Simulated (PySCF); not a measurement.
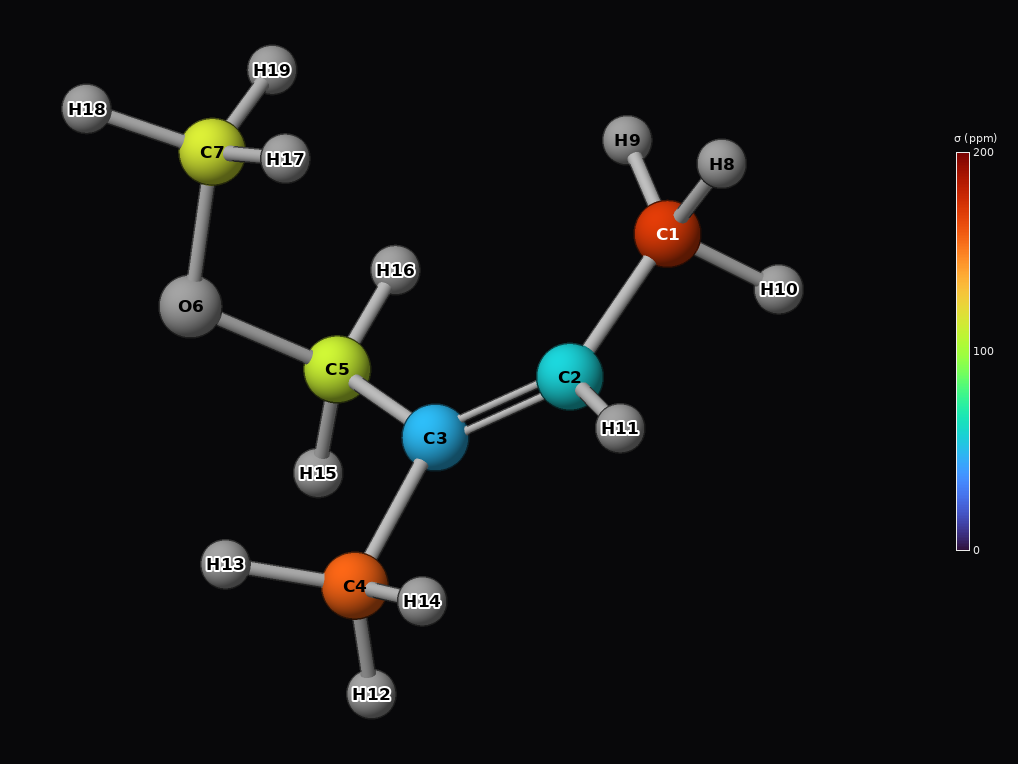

Atoms are coloured by their isotropic NMR shieldings (C only, the others grey). Geometry: a frame of a GFN2-xTB molecular-dynamics simulation, not a minimum. Method: GIAO PBE0/pcSseg-1 NMR shielding, non-relativistic, gas phase (PySCF 2.14.0).

Give the isotropic NMR shieldings of the C atoms atom by atom.

```tsv
atom	σ (ppm)
C1	170.4
C2	57.4
C3	48.9
C4	157.2
C5	111.7
C7	114.9
```

Time and hardware: the PBE0/pcSseg-1 NMR shielding run behind this (19 atoms in its input) took 60 s of wall time on one thread (processor not recorded).
